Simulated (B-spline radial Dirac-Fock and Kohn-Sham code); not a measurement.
Neutral Cn. Level of theory: Dirac partial waves in the static Dirac–Fock field with Furness–McCarthy exchange, no polarisation or absorption; calculated with a B-spline radial code.

A figure with this caption is to be made: «Differential cross section for elastic electron scattering and the Sherman function against angle at 63.3 eV, computed at the marked angles.» What will it show?

At 63.3 eV the cross section is 64.7 bohr²/sr at 0°, 1.1 at 90° and 0.27 at 180°, with minima near 75° and 135°; among the marked angles the Sherman function is largest in size at 90° (−0.63), though it can peak far more sharply between them at a deep minimum; the integral is 42.2 bohr². The model is rough under about 200 eV.

The result:

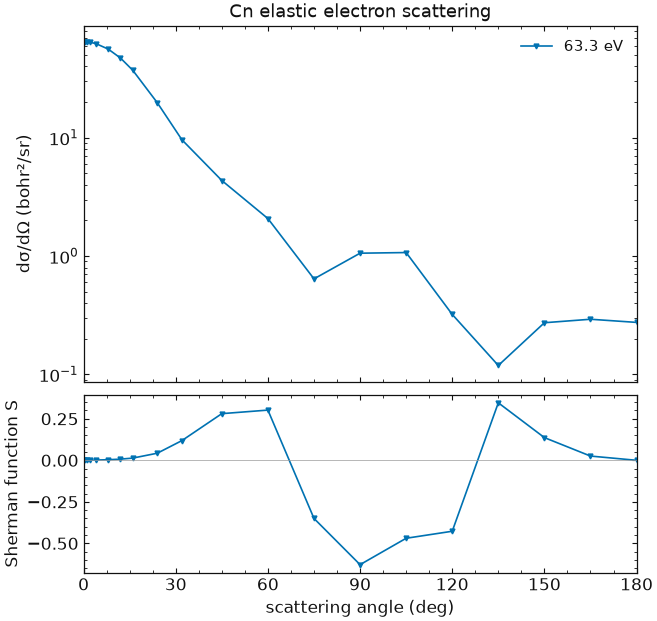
